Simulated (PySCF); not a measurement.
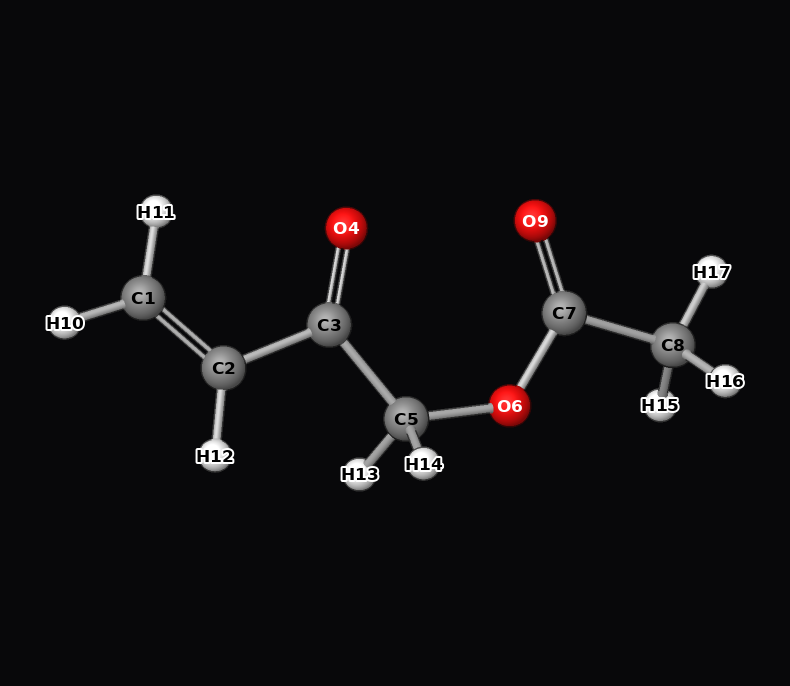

The questions are on isotropic NMR shieldings of the C atoms. Geometry: an image of a reaction path computed with GFN2-xTB, not a minimum. Properties computed with GIAO PBE0/pcSseg-1 NMR shielding, non-relativistic, gas phase (PySCF 2.14.0).

Question: Which C atom is the most shielded (lowest chemical shift)?

Answer: C8 (161.7 ppm).

Question: Which C atom is the least shielded (highest chemical shift)?

Answer: C3 (−1.2 ppm).

Question: How wide is the range of C shifts?

Answer: 162.9 ppm.

List the isotropic NMR shieldings of the C atoms.

| atom | σ (ppm) |
| --- | --- |
| C1 | 46.5 |
| C2 | 52.4 |
| C3 | −1.2 |
| C5 | 105.6 |
| C7 | 18.7 |
| C8 | 161.7 |

The PBE0/pcSseg-1 NMR shielding run behind this (17 atoms in its input) took 41 s (wall time) on one thread of Arm Neoverse N1, with a peak memory of 0.87 GiB. The host was shared with other jobs.
